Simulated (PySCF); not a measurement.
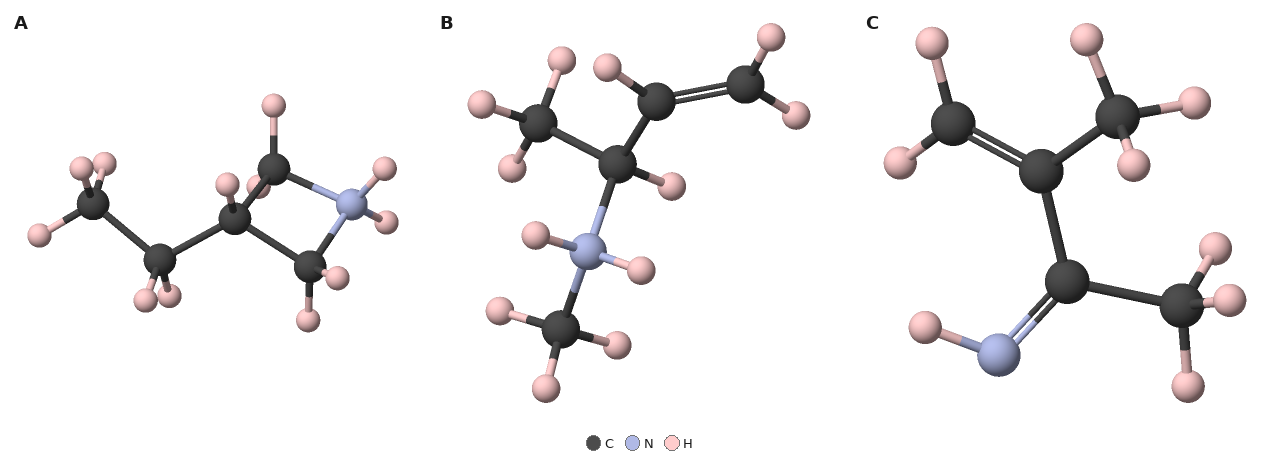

The picture comes from a calculation with PySCF.

Which panel belongs to which SMILES?
(1) [H]/N=C(/C)C(=C)C
(2) CCC1C[NH2+]C1
(3) C=C[C@H](C)[NH2+]C

A is (2), B is (3), C is (1).

Timing: 3 timed runs behind this (inputs of 15 to 18 atoms) needed 44 to 83 s of wall time each, on one thread (processor not recorded).
